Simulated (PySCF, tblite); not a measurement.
**C3H6GeO2Si: geometry, infrared bands and NMR shifts**

Wanted: the infrared bands and NMR shifts of C3H6GeO2Si (`C#C[SiH2][O][GeH2][CH]=O`), by calculation.

Programs: tblite 0.8.0 and PySCF 2.14.0, with density-fitted response routines of our own. Each step states its level of theory. These are calculated values for one molecule in the gas phase, unless marked as measured. Atoms are numbered from 0 throughout.

## 1. The molecule as given

13 atoms, charge 0, multiplicity 1; geometry from: force field or distance geometry start.

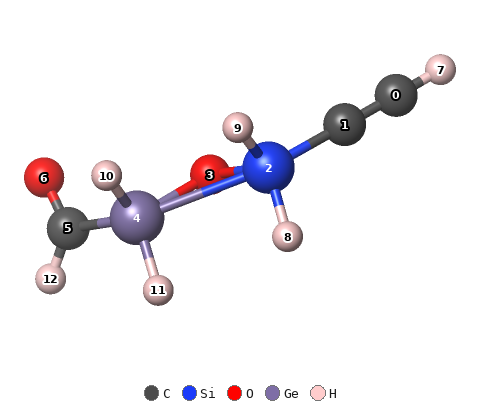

The starting geometry (carbon dark grey, silicon blue, oxygen red, germanium purple, hydrogen pink), atoms numbered.

## 2. Relaxing the molecule with GFN2-xTB

Job settings and geometry (Å):

```
{"job": {"kind": "relax", "xc": "GFN2-xTB", "basis": "xTB"}, "charge": 0, "multiplicity": 1}
C      3.942000     0.215900    -0.369600
C      2.813900    -0.124800    -0.080300
Si     1.149100    -0.656900     0.381500
O      0.010100     0.501100    -0.233600
Ge    -1.599600    -0.119600     0.277700
C     -2.956500     1.094800    -0.349300
O     -2.945200     2.259200     0.023700
H      4.918300     0.529300    -0.626200
H      0.886200    -1.979400    -0.211100
H      1.039400    -0.735800     1.848800
H     -1.680700    -0.216400     1.814400
H     -1.855600    -1.517100    -0.354400
H     -3.725700     0.750200    -1.017900
```

On the command line:

```
> OMP_NUM_THREADS=1 python probes_run.py task.json out
```

This one command runs all jobs of the session in turn.

The program printed:

```text
step      E/eV     max force
  0    -576.67655    2.556
  1    -576.71860    4.500
  2    -576.85012    1.849
  3    -576.86941    2.472
  4    -576.92448    0.759
  5    -576.95868    0.679
  6    -576.99028    0.897
  7    -577.01367    0.464
  8    -577.02591    0.343
  9    -577.03834    0.393
 10    -577.04799    0.420
 11    -577.05627    0.245
 12    -577.06322    0.272
 13    -577.07160    0.326
 14    -577.08172    0.468
 15    -577.09129    0.400
 16    -577.09859    0.257
 17    -577.10453    0.163
 18    -577.10976    0.239
 19    -577.11475    0.271
 20    -577.11989    0.286
 21    -577.12468    0.174
 22    -577.12938    0.219
 23    -577.13557    0.242
 24    -577.14377    0.275
 25    -577.15098    0.213
 26    -577.15489    0.121
 27    -577.15707    0.113
 28    -577.15890    0.145
 29    -577.16140    0.181
 30    -577.16480    0.194
 31    -577.16873    0.193
 32    -577.17299    0.183
 33    -577.17779    0.216
 34    -577.18337    0.231
 35    -577.19019    0.220
 36    -577.19809    0.244
 37    -577.20671    0.291
 38    -577.21589    0.331
 39    -577.22418    0.318
 40    -577.22667    0.932
 41    -577.23740    0.280
 42    -577.24342    0.340
 43    -577.25284    0.360
 44    -577.25820    0.326
 45    -577.26492    0.224
 46    -577.27023    0.157
 47    -577.27551    0.216
 48    -577.28111    0.307
 49    -577.28497    0.285
 50    -577.28814    0.207
 51    -577.29000    0.094
 52    -577.29184    0.136
 53    -577.29314    0.177
 54    -577.29600    0.255
 55    -577.29945    0.265
 56    -577.30334    0.206
 57    -577.30757    0.321
 58    -577.30902    0.235
 59    -577.31209    0.143
 60    -577.31601    0.336
 61    -577.32171    0.239
 62    -577.32588    0.274
 63    -577.33322    0.384
 64    -577.34081    0.606
 65    -577.34775    0.365
 66    -577.35572    0.356
 67    -577.35991    0.352
 68    -577.36408    0.155
 69    -577.36679    0.223
 70    -577.36890    0.138
 71    -577.37095    0.201
 72    -577.37289    0.126
 73    -577.37488    0.169
 74    -577.37667    0.325
 75    -577.37793    0.132
 76    -577.37958    0.220
 77    -577.38163    0.253
 78    -577.38471    0.209
 79    -577.38866    0.314
 80    -577.39271    0.154
 81    -577.39654    0.325
 82    -577.39839    0.118
 83    -577.39969    0.182
 84    -577.40079    0.158
 85    -577.40177    0.116
 86    -577.40206    0.062
 87    -577.40225    0.058
 88    -577.40245    0.050
 89    -577.40267    0.050
 90    -577.40289    0.062
 91    -577.40309    0.056
 92    -577.40330    0.046
 93    -577.40349    0.045
 94    -577.40362    0.032
 95    -577.40367    0.019
 96    -577.40370    0.017
 97    -577.40374    0.020
 98    -577.40379    0.020
 99    -577.40383    0.015
100    -577.40386    0.013
101    -577.40387    0.010
102    -577.40389    0.010
103    -577.40390    0.011
104    -577.40392    0.015
105    -577.40396    0.024
106    -577.40402    0.030
107    -577.40411    0.028
108    -577.40420    0.021
109    -577.40425    0.023
110    -577.40430    0.022
111    -577.40438    0.029
112    -577.40452    0.038
113    -577.40470    0.035
114    -577.40484    0.019
115    -577.40490    0.016
116    -577.40492    0.014
117    -577.40494    0.012
118    -577.40497    0.016
119    -577.40499    0.018
120    -577.40501    0.013
121    -577.40502    0.007
```

The steps of the relaxation: (not every step is listed)

| step | energy from step 0 (eV) | largest force (eV/Å) |
| --- | --- | --- |
| 0 | 0.0000 | 2.5556 |
| 1 | -0.0421 | 4.5005 |
| 2 | -0.1736 | 1.8486 |
| 3 | -0.1929 | 2.4721 |
| 4 | -0.2479 | 0.7585 |
| 5 | -0.2821 | 0.6790 |
| 6 | -0.3137 | 0.8966 |
| 7 | -0.3371 | 0.4637 |
| 8 | -0.3494 | 0.3426 |
| 18 | -0.4332 | 0.2391 |
| 28 | -0.4823 | 0.1451 |
| 38 | -0.5393 | 0.3313 |
| 48 | -0.6046 | 0.3068 |
| 58 | -0.6325 | 0.2352 |
| 68 | -0.6875 | 0.1548 |
| 78 | -0.7082 | 0.2090 |
| 88 | -0.7259 | 0.0502 |
| 98 | -0.7272 | 0.0202 |
| 108 | -0.7276 | 0.0208 |
| 116 | -0.7284 | 0.0139 |
| 117 | -0.7284 | 0.0121 |
| 118 | -0.7284 | 0.0156 |
| 119 | -0.7284 | 0.0180 |
| 120 | -0.7285 | 0.0132 |
| 121 | -0.7285 | 0.0067 |

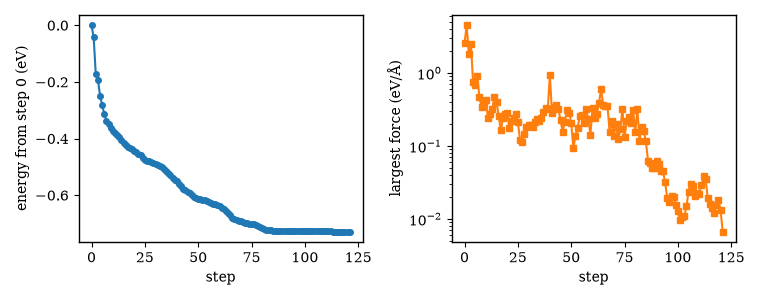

Energy and force, step by step.

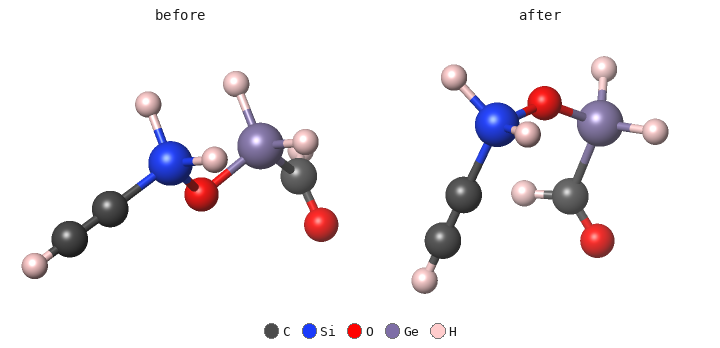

The geometry before (left) and after (right).

Distances of close pairs at the start and the end, largest changes first:

| bond | before (Å) | after (Å) | change (Å) |
| --- | --- | --- | --- |
| Si2–Ge4 | 2.803 | 3.234 | +0.431 |
| Si2–O3 | 1.737 | 1.634 | -0.103 |
| Ge4–C5 | 1.926 | 2.013 | +0.087 |
| O3–Ge4 | 1.799 | 1.741 | -0.058 |
| C1–Si2 | 1.808 | 1.856 | +0.049 |
| Ge4–H11 | 1.555 | 1.512 | -0.043 |
| C5–H12 | 1.076 | 1.111 | +0.035 |
| Ge4–H10 | 1.542 | 1.512 | -0.029 |

The next job starts from the end point, and lists it.

## 3. Vibrational analysis with GFN2-xTB

Job settings and geometry (Å):

```
{"job": {"kind": "ir", "xc": "GFN2-xTB", "basis": "xTB"}, "charge": 0, "multiplicity": 1}
C      2.387521     1.076726    -0.756622
C      1.923236     0.123404    -0.189236
Si     1.168810    -1.328007     0.688623
O     -0.456097    -1.281400     0.523032
Ge    -1.890276    -0.294543     0.509209
C     -1.390683     1.316997    -0.588831
O     -1.574176     2.451116    -0.258861
H      2.801751     1.909362    -1.250577
H      1.526506    -2.582543     0.030413
H      1.501124    -1.237551     2.112194
H     -2.249370     0.007227     1.947101
H     -2.885455    -1.241192    -0.122565
H     -0.867281     1.080890    -1.540201
```

The program printed:

```text
mode    cm-1     km/mol
  1       7.7      0.34
  2      23.9      2.91
  3      66.1      4.55
  4      77.0      5.40
  5     105.3      5.50
  6     170.8     12.93
  7     205.9      1.92
  8     241.8      7.35
  9     316.9     16.12
 10     375.0     23.65
 11     406.5     26.42
 12     504.6     95.43
 13     557.8     37.26
 14     604.9     32.01
 15     609.8     44.22
 16     635.6    244.51
 17     653.3     64.11
 18     684.7     42.86
 19     687.0     38.59
 20     745.7    276.84
 21     751.3    406.97
 22     771.3    131.48
 23     781.4    176.30
 24     919.3    417.83
 25    1319.3     59.00
 26    1755.0    232.19
 27    1866.8    193.75
 28    1931.9    521.83
 29    2206.6     57.98
 30    2218.1    323.81
 31    2254.2    241.99
 32    2679.6    109.17
 33    3347.7      1.14
```

The strongest bands and the atoms that carry them (share of the mass-weighted mode):

| cm⁻¹ | km/mol | atoms |
| --- | --- | --- |
| 636 | 244.5 | H11 35 %, H10 13 % |
| 746 | 276.8 | H9 41 %, H8 34 %, Si2 14 % |
| 751 | 407.0 | H12 28 %, C5 20 %, H10 19 %, H11 13 % |
| 919 | 417.8 | O3 72 %, Si2 21 % |
| 1755 | 232.2 | C5 52 %, O6 41 % |
| 1932 | 521.8 | H11 55 %, H10 43 % |
| 2218 | 323.8 | H9 92 % |
| 2254 | 242.0 | H8 95 % |

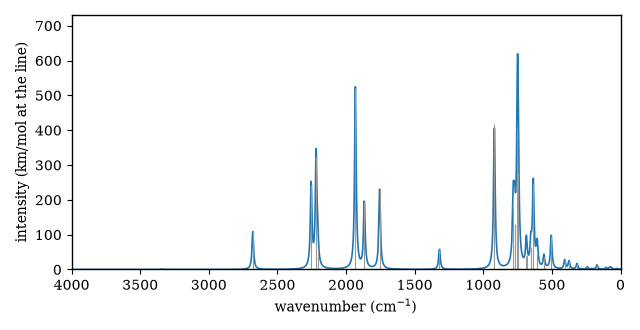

The infrared spectrum from these modes, unscaled. Lines are broadened to a width of 14 cm⁻¹ (Lorentzian).

## 4. Nuclear shieldings: PBE0/pcSseg-1

Same as in step 3 but for these lines:

```diff
@@ -1,2 +1,2 @@
-{"job": {"kind": "ir", "xc": "GFN2-xTB", "basis": "xTB"}, "charge": 0, "multiplicity": 1}
+{"job": {"kind": "nmr", "xc": "PBE0", "basis": "pcSseg-1"}, "charge": 0, "multiplicity": 1}
 C      2.387521     1.076726    -0.756622
```

Level: GIAO PBE0/pcSseg-1 NMR shielding, non-relativistic, gas phase.

The program printed:

```text
coarse grid: 54560 points
cycle   1  E = -2633.6200873014  dE =  2.303e-01  |g| = 1.378e+00  |ddm| = 3.568e+00
cycle   2  E = -2632.9059871422  dE =  7.141e-01  |g| = 2.345e+00  |ddm| = 2.456e+00
cycle   3  E = -2633.8601264166  dE = -9.541e-01  |g| = 3.744e-01  |ddm| = 1.893e+00
cycle   4  E = -2633.8832307523  dE = -2.310e-02  |g| = 1.267e-01  |ddm| = 2.597e-01
cycle   5  E = -2633.8850219009  dE = -1.791e-03  |g| = 5.855e-02  |ddm| = 1.005e-01
cycle   6  E = -2633.8856532656  dE = -6.314e-04  |g| = 1.001e-02  |ddm| = 4.620e-02
cycle   7  E = -2633.8856675645  dE = -1.430e-05  |g| = 4.233e-03  |ddm| = 1.035e-02
cycle   8  E = -2633.8856711471  dE = -3.583e-06  |g| = 1.681e-03  |ddm| = 3.461e-03
final grid: 113240 points
cycle   9  E = -2633.8856430753  dE =  2.481e-06  |g| = 3.658e-03  |ddm| = 3.798e-03
cycle  10  E = -2633.8856297120  dE =  1.336e-05  |g| = 8.220e-03  |ddm| = 7.311e-03
cycle  11  E = -2633.8856463036  dE = -1.659e-05  |g| = 3.644e-04  |ddm| = 5.100e-03
cycle  12  E = -2633.8856463252  dE = -2.162e-08  |g| = 4.892e-05  |ddm| = 2.794e-04
cycle  13  E = -2633.8856463256  dE = -4.438e-10  |g| = 1.368e-05  |ddm| = 4.429e-05
converged SCF energy = -2633.8856463256

GIAO shielding tensors (ppm)
atom      isotropic    diamagn.    paramagn.     s11        s22        s33       span
  0 C       83.199     261.153    -177.954      0.261      5.398    243.937    243.676
  1 C       95.277     263.087    -167.810     -8.486      6.630    287.687    296.173
  2 Si     398.114     880.319    -482.205    351.852    384.000    458.489    106.638
  3 O      325.964     404.049     -78.086    248.733    318.106    411.051    162.318
  4 Ge    1426.194    2755.217   -1329.024   1285.778   1409.615   1583.188    297.410
  5 C      -46.100     253.162    -299.262   -138.564    -83.015     83.280    221.844
  6 O     -556.502     398.629    -955.130  -1524.672   -528.580    383.747   1908.418
  7 H       29.686      33.547      -3.861     24.660     25.163     39.236     14.576
  8 H       26.363      28.216      -1.853     22.672     24.726     31.691      9.019
  9 H       26.490      28.555      -2.065     23.020     24.788     31.662      8.642
 10 H       26.582      28.150      -1.568     20.327     22.240     37.179     16.852
 11 H       26.172      27.588      -1.416     19.268     22.327     36.920     17.652
 12 H       19.371      31.220     -11.849     13.078     21.042     23.992     10.914
```

Wall time 37 s (1 thread of Intel Xeon at 2.70GHz, shared host); peak memory 0.79 GiB.

Shifts follow as δ = σ(reference) − σ, with reference shieldings (ppm) from runs at the same level and on the same kind of geometry: 1H TMS 31.72, 13C TMS 186.9, 29Si TMS 349.2, 17O H2O 336.1, 73Ge GeMe4 1331. The references are single molecules in the gas phase, so shifts against H2O, NH3, PH3, H3PO4 or CFCl3 are not on the usual liquid scales and can be off by tens of ppm. Atoms listed in one row are averaged.

| atoms | environment | σ (ppm) | δ (ppm) |
| --- | --- | --- | --- |
| C5 | carbonyl carbon | -46.1 | 233.0 |
| C0 | terminal alkyne carbon | 83.2 | 103.7 |
| C1 | alkyne carbon | 95.3 | 91.6 |
| H12 | hydrogen on a carbonyl carbon | 19.37 | 12.35 |
| H10, H11 | hydrogen on a germanium bonded to C, O | 26.38 | 5.34 |
| H8, H9 | hydrogen on a silicon bonded to C, O | 26.43 | 5.29 |
| H7 | hydrogen on a terminal alkyne carbon | 29.69 | 2.03 |
| Si2 | silicon bonded to C, O, 2 H | 398.1 | -49.0 |
| O6 | carbonyl oxygen | -556.5 | 892.6 |
| O3 | oxygen bonded to Ge, Si | 326.0 | 10.1 |
| Ge4 | germanium bonded to C, O, 2 H | 1426 | -95 |

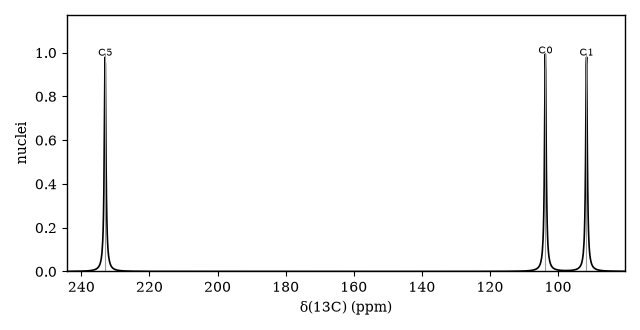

13C lines at the computed shifts, without couplings. Lines are broadened to a width of 0.57 ppm (Lorentzian).

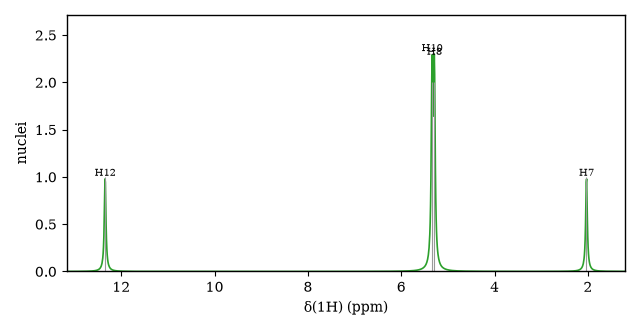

1H lines at the computed shifts, without couplings. Lines are broadened to a width of 0.04 ppm (Lorentzian).

Charges from the same density, by scheme (e):

| atoms | Mulliken | IAO | Hirshfeld | ESP fit |
| --- | --- | --- | --- | --- |
| C0 | -0.16 | -0.18 | -0.07 | -0.30 |
| C1 | -0.23 | -0.36 | -0.16 | -0.20 |
| Si2 | 0.91 | 1.03 | 0.41 | 0.63 |
| O3 | -0.84 | -0.86 | -0.33 | -0.45 |
| Ge4 | 0.73 | 0.82 | 0.42 | 0.39 |
| C5 | -0.01 | 0.04 | 0.06 | 0.36 |
| O6 | -0.32 | -0.34 | -0.20 | -0.40 |

Hirshfeld charges:

C0 -0.07; C1 -0.16; Si2 0.41; O3 -0.33; Ge4 0.42; C5 0.06; O6 -0.20; H7 0.10; H8 -0.07; H9 -0.07; H10 -0.06; H11 -0.06; H12 0.04

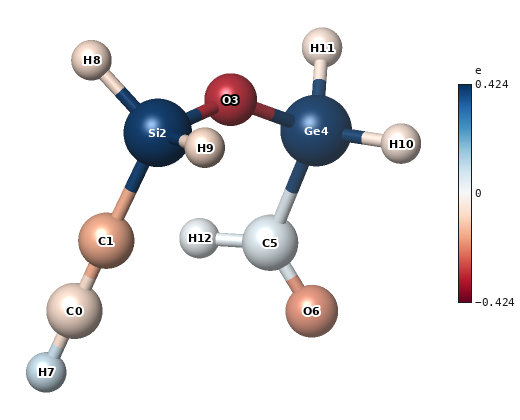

Hirshfeld charges, as colours on the atoms.

Mayer bond orders: C0–C1 2.55, C1–Si2 0.89, Si2–O3 0.99, O3–Ge4 0.73, Ge4–C5 0.82, C5–O6 1.97.

## 5. Summary of results

| quantity | value |
| --- | --- |
| strongest single infrared mode (GFN2-xTB) | 1932 cm⁻¹, 522 km/mol |
| zero-point energy (GFN2-xTB) | 43.6 kcal/mol |
| 13C shifts against TMS (PBE0/pcSseg-1) | 233.0, 103.7, 91.6 ppm |
| 1H shifts against TMS (PBE0/pcSseg-1, means over atoms taken as alike) | 12.35, 5.34, 5.29, 2.03 ppm |
| 29Si shifts against TMS (PBE0/pcSseg-1) | -49.0 ppm |
| 17O shifts against H2O (PBE0/pcSseg-1) | 892.6, 10.1 ppm |
| 73Ge shifts against GeMe4 (PBE0/pcSseg-1) | -95 ppm |

**Reading.** Over 121 steps the energy fell by 0.728 eV; of the close pairs, Si2–Ge4 changed most, 2.803 to 3.234 Å. No mode is imaginary among the 33: a minimum at this level. The strongest single mode, at 1932 cm⁻¹, moves mainly H11 and H10. Unscaled tight-binding wavenumbers are off by several per cent, some by more. Its intensities can rank the bands wrongly. At PBE0/pcSseg-1: The widest tensor belongs to O6: span 1908 ppm, with a paramagnetic part of -955 ppm. Spin-orbit coupling is left out, which matters for shieldings and couplings at and beside the heavy atoms.
